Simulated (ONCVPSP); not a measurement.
# Gold: generating and testing an ONCV potential

Task: generate the file, and judge it by its errors in other configurations, its logarithmic derivatives, its ghosts and its cutoff.

Program: ONCVPSP 4.0.1. Reference atom: PBEsol, scalar-relativistic, spherical and spin-unpolarised. All values are calculated.

### Step 1. Settings

Typed settings, in words:

| Property | Result |
| --- | --- |
| element | gold (Au, Z = 79) |
| type | optimised norm-conserving Vanderbilt (ONCV) |
| frozen core | [Kr] 4d10 |
| valence charge | 33 |
| reference configuration | 4f14 5s2 5p6 5d10 6s1 |
| partial waves | 5s+6s: rc 1.60 bohr, ncon 5, nbas 8, qcut 7.7 1/bohr, 2 projectors; 5p: rc 1.75 bohr, ncon 4, nbas 7, qcut 6.1 1/bohr, 2 projectors, debl 2 Ha; 5d: rc 1.90 bohr, ncon 4, nbas 8, qcut 9.1 1/bohr, 2 projectors, debl 1 Ha; 4f: rc 0.75 bohr, ncon 3, nbas 8, qcut 22.9 1/bohr, 2 projectors, debl 3.1 Ha |
| local potential | polynomial inside 0.55 bohr (lpopt 5, dvloc0 3 Ha) |
| core correction | Teter function, fcfact 4, rcfact 1.7 |

### Step 2. The generation run

Au.dat

```
# ATOM AND REFERENCE CONFIGURATION
# atsym  z   nc   nv     iexc    psfile
  Au 79.00    9    5  -116133      upf
#
#   n    l    f
    1    0    2.00
    2    0    2.00
    2    1    6.00
    3    0    2.00
    3    1    6.00
    3    2   10.00
    4    0    2.00
    4    1    6.00
    4    2   10.00
    4    3   14.00
    5    0    2.00
    5    1    6.00
    5    2   10.00
    6    0    1.00
#
# PSEUDOPOTENTIAL AND OPTIMIZATION
# lmax
    3
#
#   l,   rc,      ep,       ncon, nbas, qcut
    0    1.60    0.00    5    8    7.70
    1    1.75    0.00    4    7    6.10
    2    1.90    0.00    4    8    9.10
    3    0.75    0.00    3    8   22.90
#
# LOCAL POTENTIAL
# lloc, lpopt,  rc(5),   dvloc0
    4    5    0.55    3.00
#
# VANDERBILT-KLEINMAN-BYLANDER PROJECTORs
# l, nproj, debl
    0    2    0.30
    1    2    2.00
    2    2    1.00
    3    2    3.10
#
# MODEL CORE CHARGE
# icmod, fcfact, rcfact
    3    4.00    1.70
#
# LOG DERIVATIVE ANALYSIS
# epsh1, epsh2, depsh
   -5.00    5.00    0.04
#
# OUTPUT GRID
# rlmax, drl
    6.00    0.01
#
# TEST CONFIGURATIONS
# ncnf
    4
# nvcnf
#   n    l    f
    5
    4    3   14.00
    5    0    2.00
    5    1    6.00
    5    2   10.00
    6    0    0.00
#
    5
    4    3   14.00
    5    0    2.00
    5    1    6.00
    5    2    9.00
    6    0    0.00
#
    5
    4    3   14.00
    5    0    2.00
    5    1    6.00
    5    2    8.00
    6    0    0.00
#
    5
    4    3   14.00
    5    0    2.00
    5    1    6.00
    5    2   10.00
    6    0    0.50
#
```

Run with:

```bash
$ oncvpsp.x < Au.dat > Au.out
```

Output in Au.out (without the consistency checks and plot data):

```text
ONCVPSP  (Optimized Norm-Conservinng Vanderbilt PSeudopotential)
scalar-relativistic version 4.0.1

#   n    l    f        energy (Ha)
    1    0    2.00    -2.9678793E+03
    2    0    2.00    -5.2365390E+02
    2    1    6.00    -4.5268954E+02
    3    0    2.00    -1.2358815E+02
    3    1    6.00    -1.0301015E+02
    3    2   10.00    -8.1038059E+01
    4    0    2.00    -2.6811814E+01
    4    1    6.00    -2.0064979E+01
    4    2   10.00    -1.1971054E+01
    4    3   14.00    -2.9837621E+00
    5    0    2.00    -3.9850031E+00
    5    1    6.00    -2.1977889E+00
    5    2   10.00    -2.5363718E-01
    6    0    1.00    -2.1316589E-01

Reference configufation results
  iterations    25
  all-electron total energy (Ha)   -1.90066135D+04

Begin loop to  construct optimized pseudo wave functions
and semi-local pseudopoentials for all angular momenta

Calculating optimized projector #   1

 for l=   0

    Fraction of norm inside rc  0.973282
    Optimizing pswf for qcut=   7.70 a_B^-1,  ecut=  29.68 Ha
    Residual kinetic energy error=  1.47D-04 Ha

    Energy error per electron        Cutoff
         Ha          eV             Ha
         0.01000     0.27211       20.60
         0.00100     0.02721       25.62
         0.00010     0.00272       36.28
         0.00001     0.00027       66.70

Calculating optimized projector #   2

 for l=   0

    Fraction of norm inside rc  0.080060
    Optimizing pswf for qcut=   7.70 a_B^-1,  ecut=  29.68 Ha
    Residual kinetic energy error=  8.08D-05 Ha

    Energy error per electron        Cutoff
         Ha          eV             Ha
         0.01000     0.27211       16.90
         0.00100     0.02721       23.92
         0.00010     0.00272       29.49
         0.00001     0.00027       65.33

WARNING wellstate: negative energy specified for n= 6 l=  1
WARNING scattering state with energy  0.25000000
WARNING will be used for the first projector

   Wellstate for l =  1  n =  6
     eigenvalue =   0.2500
     asymptotic potential =   0.7500
     half-point radius =  3.4659

Calculating optimized projector #   1

 for l=   1

    Fraction of norm inside rc  0.950640
    Optimizing pswf for qcut=   6.09 a_B^-1,  ecut=  18.54 Ha
    Residual kinetic energy error=  4.06D-05 Ha

    Energy error per electron        Cutoff
         Ha          eV             Ha
         0.01000     0.27211       12.29
         0.00100     0.02721       15.25
         0.00010     0.00272       17.60
         0.00001     0.00027       25.26

Calculating optimized projector #   2

 for l=   1

    Fraction of norm inside rc  0.091973
    Optimizing pswf for qcut=   6.09 a_B^-1,  ecut=  18.54 Ha
    Residual kinetic energy error=  3.72D-05 Ha

    Energy error per electron        Cutoff
         Ha          eV             Ha
         0.01000     0.27211       10.23
         0.00100     0.02721       13.33
         0.00010     0.00272       16.41
         0.00001     0.00027       52.53

   Wellstate for l =  2  n =  6
     eigenvalue =   0.7464
     asymptotic potential =   1.2464
     half-point radius =  3.9203

Calculating optimized projector #   1

 for l=   2

    Fraction of norm inside rc  0.727229
    Optimizing pswf for qcut=   9.09 a_B^-1,  ecut=  41.32 Ha
    Residual kinetic energy error=  7.60D-09 Ha

    Energy error per electron        Cutoff
         Ha          eV             Ha
         0.01000     0.27211       16.76
         0.00100     0.02721       22.13
         0.00010     0.00272       26.88
         0.00001     0.00027       30.99

Calculating optimized projector #   2

 for l=   2

    Fraction of norm inside rc  0.136869
    Optimizing pswf for qcut=   9.09 a_B^-1,  ecut=  41.32 Ha
    Residual kinetic energy error=  2.33D-09 Ha

    Energy error per electron        Cutoff
         Ha          eV             Ha
         0.01000     0.27211       15.03
         0.00100     0.02721       20.49
         0.00010     0.00272       25.39
         0.00001     0.00027       29.52

   Wellstate for l =  3  n =  5
     eigenvalue =   0.1162
     asymptotic potential =   0.6162
     half-point radius = 25.0226

Calculating optimized projector #   1

 for l=   3

    Fraction of norm inside rc  0.870398
    Optimizing pswf for qcut=  22.89 a_B^-1,  ecut= 262.01 Ha
    Residual kinetic energy error=  1.37D-05 Ha

    Energy error per electron        Cutoff
         Ha          eV             Ha
         0.01000     0.27211      202.95
         0.00100     0.02721      226.54
         0.00010     0.00272      244.98
         0.00001     0.00027      294.55

Calculating optimized projector #   2

 for l=   3

    Fraction of norm inside rc  0.000002
    Optimizing pswf for qcut=  22.89 a_B^-1,  ecut= 262.01 Ha
    Residual kinetic energy error=  1.06D-10 Ha

    Energy error per electron        Cutoff
         Ha          eV             Ha
         0.01000     0.27211        0.20
         0.00100     0.02721        0.41
         0.00010     0.00272       23.75
         0.00001     0.00027      112.50

Construct Vanderbilt / Kleinmman-Bylander projectors

B matrix Hermiticity error, ll=   0
   1   2    6.5449E-04

  Orthonormal projector coefficients  4.1870E+01  2.7845E+00

B matrix Hermiticity error, ll=   1
   1   2    3.9936E-04

  Orthonormal projector coefficients  2.7825E+01  1.4794E+00

B matrix Hermiticity error, ll=   2
   1   2    1.2944E-04

  Orthonormal projector coefficients  1.7021E+01  8.4321E-01

B matrix Hermiticity error, ll=   3
   1   2    7.6731E-06

  Orthonormal projector coefficients -2.9604E+01 -1.0638E+01

Model core correction analysis
  based on d2Exc/dn_idn_j

d2excae - all-electron derivatives

   -3.028881D-02   -1.123305D-02   -7.721595D-03   -3.033197D-03
   -7.824201D-04
   -1.123295D-02   -2.896495D-02   -2.490456D-02   -1.237730D-02
   -1.553758D-03
   -7.721551D-03   -2.490463D-02   -2.419769D-02   -1.508273D-02
   -2.256531D-03
   -3.033196D-03   -1.237740D-02   -1.508279D-02   -1.650709D-02
   -1.004434D-02
   -7.824211D-04   -1.553752D-03   -2.256412D-03   -1.004262D-02
   -2.583982D-02

d2excps - pseudofunction derivatives with no core correction

   -5.688184D-02   -1.883008D-02   -1.254859D-02   -3.497691D-03
   -1.400110D-03
   -1.883014D-02   -2.821386D-02   -2.497469D-02   -1.307134D-02
   -1.537947D-03
   -1.254863D-02   -2.497477D-02   -2.394304D-02   -1.532090D-02
   -2.340438D-03
   -3.497704D-03   -1.307145D-02   -1.532095D-02   -1.682016D-02
   -1.008088D-02
   -1.400126D-03   -1.537947D-03   -2.340320D-03   -1.007916D-02
   -2.583661D-02

rms 2nd derivative error    5.906768E-03

rmatch, rhocmatch    0.5596   94.7807

Teter function model core charge with specified parameters

d2excps - pseudofunction derivatives with core correction

   -3.508750D-02   -1.151517D-02   -7.871168D-03   -2.379742D-03
   -8.336742D-04
   -1.151516D-02   -1.987255D-02   -1.855631D-02   -1.082329D-02
   -1.085598D-03
   -7.871162D-03   -1.855629D-02   -1.899871D-02   -1.356506D-02
   -2.013243D-03
   -2.379738D-03   -1.082329D-02   -1.356506D-02   -1.619367D-02
   -9.987939D-03
   -8.336755D-04   -1.085576D-03   -2.013120D-03   -9.986220D-03
   -2.580656D-02

rms 2nd derivative error    2.996618E-03

Pseudoatom total energy -574.474350

Diagnostic tests using Vanderbilt-Kleinman-Bylander pseudopotentials
  1 or more projectors used as specified by nproj input data

   l    rcore       rmatch      e in        delta e   norm test  slope test

   0   1.6037727   1.6524667  -3.9850031   0.0000069   1.0002958   1.0002725
   0   1.6037727   1.6524667  -0.2131659   0.0000047   1.0000454   1.0000343

   1   1.7543350   1.8076004  -2.1977889   0.0000036   1.0002310   1.0002283
   1   1.7543350   1.8076004   0.2500000   0.0000221   1.0002788   1.0002788

   2   1.9075865   1.9655050  -0.2536372  -0.0000019   1.0000999   1.0001081
   2   1.9075865   1.9655050   0.7463628   0.0000012   1.0002960   1.0002960

   3   0.7502383   0.7730172  -2.9837621  -0.0002378   1.0006964   1.0007096
   3   0.7502383   0.7730172   0.1162380  -0.0000603   1.0011785   1.0011785

 Testing for bound ghosts
   n   l    E NL Schr. Eq   E Basis Diag.   E Cutoff

       0                      -35.115916    103.13  WARNING - GHOST(-)
   1   0       -3.984996       -3.984955    103.13
   2   0       -0.213161       -0.168075    103.13

       1                      -11.034577     72.99  WARNING - GHOST(-)
   2   1       -2.197785       -2.197738     72.99

   3   2       -0.253639       -0.252631     94.76

   4   3       -2.984000       -2.983195    691.91

 Testing for highly-localized positive-energy ghosts
       l    <radius>/rc     E Basis Diag.   E Cutoff

       2        0.317898        4.791035     94.76  WARNING - GHOST(+)

Test configuration 0

   n   l     f        eae           eps        diff
   1   0  2.0000-2967.87929313
   2   0  2.0000 -523.65389639
   2   1  6.0000 -452.68954439
   3   0  2.0000 -123.58814889
   3   1  6.0000 -103.01015261
   3   2 10.0000  -81.03805884
   4   0  2.0000  -26.81181353
   4   1  6.0000  -20.06497950
   4   2 10.0000  -11.97105379
   4   3 14.0000   -2.98376205   -2.98399988   -2.38D-04
   5   0  2.0000   -3.98500307   -3.98499617    6.91D-06
   5   1  6.0000   -2.19778891   -2.19778535    3.56D-06
   5   2 10.0000   -0.25363718   -0.25363912   -1.94D-06
   6   0  1.0000   -0.21316589   -0.21316120    4.69D-06

    Total energies and differences
      AE_ref= -1.90066135D+04  AE_tst= -1.90066135D+04  dif=  0.00D+00
      PS_ref= -5.74474350D+02  PS_tst= -5.74474350D+02  dif=  2.71D-11
      PSP excitation error= -2.71D-11

Test configuration 1

   n   l     f        eae           eps        diff
   1   0  2.0000-2968.19186770
   2   0  2.0000 -523.96352820
   2   1  6.0000 -452.99923747
   3   0  2.0000 -123.89856650
   3   1  6.0000 -103.32057636
   3   2 10.0000  -81.34820191
   4   0  2.0000  -27.12275875
   4   1  6.0000  -20.37592034
   4   2 10.0000  -12.28190891
   4   3 14.0000   -3.29472662   -3.29885672   -4.13D-03
   5   0  2.0000   -4.29779288   -4.29855038   -7.57D-04
   5   1  6.0000   -2.51251097   -2.51272234   -2.11D-04
   5   2 10.0000   -0.56436091   -0.56432781    3.31D-05

    Total energies and differences
      AE_ref= -1.90066135D+04  AE_tst= -1.90062666D+04  dif=  3.47D-01
      PS_ref= -5.74474350D+02  PS_tst= -5.74127263D+02  dif=  3.47D-01
      PSP excitation error= -1.88D-04

Test configuration 2

   n   l     f        eae           eps        diff
   1   0  2.0000-2968.67960484
   2   0  2.0000 -524.45262004
   2   1  6.0000 -453.48829451
   3   0  2.0000 -124.38663604
   3   1  6.0000 -103.80863860
   3   2 10.0000  -81.83650116
   4   0  2.0000  -27.61023358
   4   1  6.0000  -20.86335774
   4   2 10.0000  -12.76933960
   4   3 14.0000   -3.78179931   -3.78345835   -1.66D-03
   5   0  2.0000   -4.78016823   -4.78045422   -2.86D-04
   5   1  6.0000   -2.98853861   -2.98866614   -1.28D-04
   5   2  9.0000   -1.00563950   -1.00563095    8.55D-06

    Total energies and differences
      AE_ref= -1.90066135D+04  AE_tst= -1.90054861D+04  dif=  1.13D+00
      PS_ref= -5.74474350D+02  PS_tst= -5.73346679D+02  dif=  1.13D+00
      PSP excitation error= -2.78D-04

Test configuration 3

   n   l     f        eae           eps        diff
   1   0  2.0000-2969.23033793
   2   0  2.0000 -525.00515045
   2   1  6.0000 -454.04082582
   3   0  2.0000 -124.93669936
   3   1  6.0000 -104.35869064
   3   2 10.0000  -82.38703151
   4   0  2.0000  -28.15866384
   4   1  6.0000  -21.41165217
   4   2 10.0000  -13.31753002
   4   3 14.0000   -4.32919148   -4.32679104    2.40D-03
   5   0  2.0000   -5.31829178   -5.31805787    2.34D-04
   5   1  6.0000   -3.51711138   -3.51732608   -2.15D-04
   5   2  8.0000   -1.49416441   -1.49422217   -5.78D-05

    Total energies and differences
      AE_ref= -1.90066135D+04  AE_tst= -1.90042400D+04  dif=  2.37D+00
      PS_ref= -5.74474350D+02  PS_tst= -5.72100298D+02  dif=  2.37D+00
      PSP excitation error= -5.79D-04

Test configuration 4

   n   l     f        eae           eps        diff
   1   0  2.0000-2968.02977380
   2   0  2.0000 -523.80303257
   2   1  6.0000 -452.83870783
   3   0  2.0000 -123.73767487
   3   1  6.0000 -103.15968152
   3   2 10.0000  -81.18745475
   4   0  2.0000  -26.96160189
   4   1  6.0000  -20.21476809
   4   2 10.0000  -12.12080563
   4   3 14.0000   -3.13357449   -3.13560926   -2.03D-03
   5   0  2.0000   -4.13576466   -4.13610256   -3.38D-04
   5   1  6.0000   -2.34955012   -2.34963651   -8.64D-05
   5   2 10.0000   -0.40393894   -0.40391971    1.92D-05
   6   0  0.5000   -0.34575929   -0.34581055   -5.13D-05

    Total energies and differences
      AE_ref= -1.90066135D+04  AE_tst= -1.90064741D+04  dif=  1.39D-01
      PS_ref= -5.74474350D+02  PS_tst= -5.74334966D+02  dif=  1.39D-01
      PSP excitation error= -6.54D-05
```

Run time: 7.8 s. Hardware: 1 thread, shared host.

The projector energies used in the p channel were -2.198, 0.250 Ha; the program set a typed value aside.

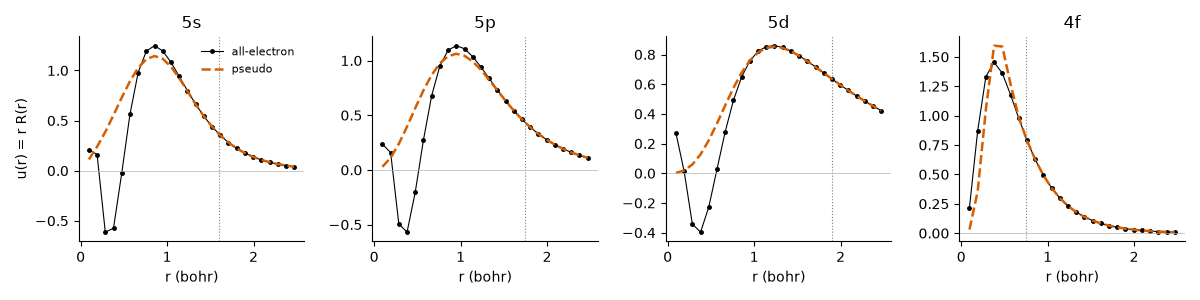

Bound waves of the atom and their pseudo partners (5s, 5p, 5d, 4f), with the matching radii dotted. The curves join 26 sampled radii, too few to resolve the innermost nodes.

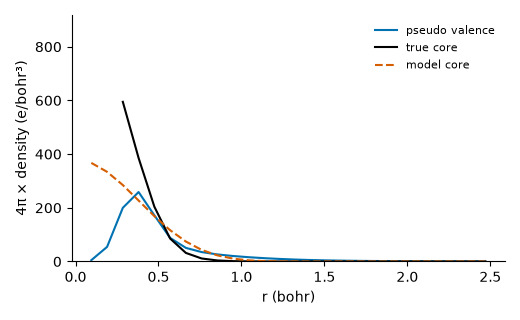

Valence density, true core and model core. The true core is left out near the nucleus, where the program caps it.

### Step 3. Transferability, from the output's test configurations

Excitation and ionisation energies from 4f14 5s2 5p6 5d10 6s1, with the error of the potential.

| valence configuration | charge | ΔE all-electron (eV) | error AE − PS (meV) |
| --- | --- | --- | --- |
| 4f14 5s2 5p6 5d10 6s0 | +1 | 9.440 | -5.1 |
| 4f14 5s2 5p6 5d9 6s0 | +2 | 30.678 | -7.6 |
| 4f14 5s2 5p6 5d8 6s0 | +3 | 64.585 | -16 |
| 4f14 5s2 5p6 5d10 6s0.5 | +0.5 | 3.791 | -1.8 |

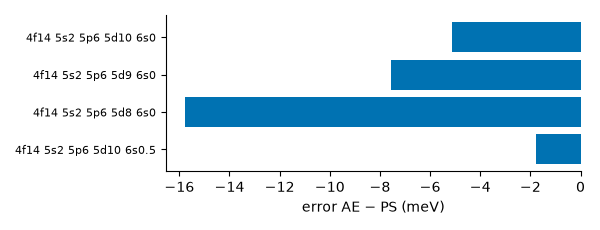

Error of the potential in each test configuration.

### Step 4. Logarithmic derivatives

Taken from the files of the generation run. The phase is arctan(r·R′/R) of the radial function R, unwrapped, with energies in Ha. A pole is an energy at which the radial function vanishes at the test radius. The pseudo phase is shifted by a multiple of π to meet the all-electron one at the reference energy. Levels narrower than the energy grid can be missing from the poles. The last column is the largest difference on the grid between −0.5 and +0.5 Ha.

| channel | radius (bohr) | reference (Ha) | poles AE | poles PS | window around the reference with phases within 0.05 rad (Ha) | largest difference near zero (rad) |
| --- | --- | --- | --- | --- | --- | --- |
| s | 1.62 | -0.21 | -3.68 | -3.68 | the whole range | 0.000 |
| p | 1.78 | -2.20 | -1.84 | -1.84 | the whole range | 0.000 |
| d | 1.93 | -0.25 | 0.46 | 0.46, 4.74 | below 4.5 | 0.000 |
| f | 0.76 | -2.98 | -0.60 | -0.60 | the whole range | 0.000 |

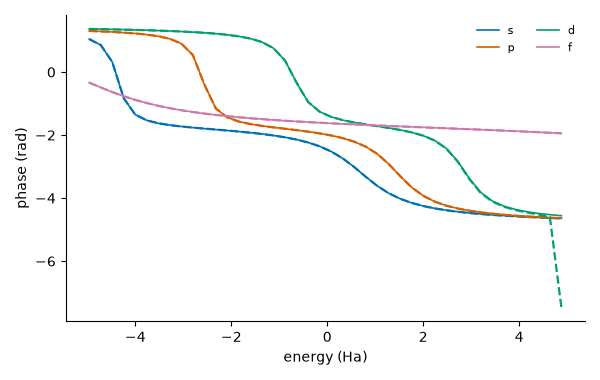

All-electron (solid) and pseudo (dashed) phases against energy.

### Step 5. Convergence and ghost test

From the same output: the cutoffs (Ha) at which the residual kinetic energy of the hardest occupied pseudo-wave falls to 1 and 0.1 mHa per electron are 227 Ha and 245 Ha.

The program's own ghost test: GHOST(-) flagged for s at -955.6 eV, p at -300.3 eV; GHOST(+) flagged for d at 130.4 eV.

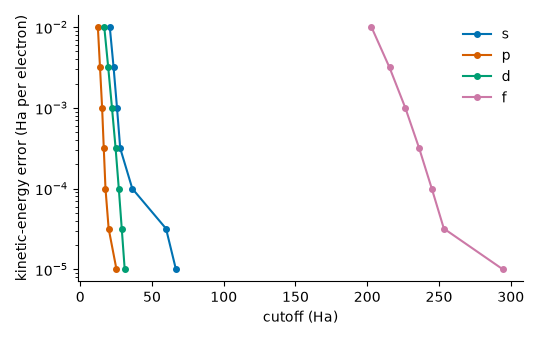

Convergence profile of the first projector's wave in each channel.

### Step 6. Summary of results

| quantity | value |
| --- | --- |
| cutoffs for 1 and 0.1 mHa per electron, occupied waves | 227 Ha and 245 Ha |
| bound ghosts | s at -955.55 eV, p at -300.27 eV |
| GHOST(+) flags | d at 130 eV |
| largest test error (AE − PS) | -16 meV, for 4f14 5s2 5p6 5d8 6s0 |
| largest phase difference near zero energy, channels read | 0.000 rad |
| rms error of d²Exc/dn², without and with the model core | 5.91 and 3.00 mHa |
| projector energies reset by the program | p: -2.198, 0.250 Ha |

**Reading.** It has a bound ghost (s, p), a state that the atom doesn't have, and that rules the file out. By total energies transferability is good: the largest error is 16 meV on 64.6 eV, for 4f14 5s2 5p6 5d8 6s0. Atomic tests can pass in spite of a ghost, since they solve only for the levels asked. By its cutoff, 227 Ha for the looser tolerance, it is very hard. At the looser tolerance the 4f wave is the slowest; 5s needs 26 Ha. Near zero energy the phases of the channels with partial waves agree within 0.001 rad. The program also flags highly localised states, GHOST(+) (d). All of this concerns the isolated atom, not yet a solid.
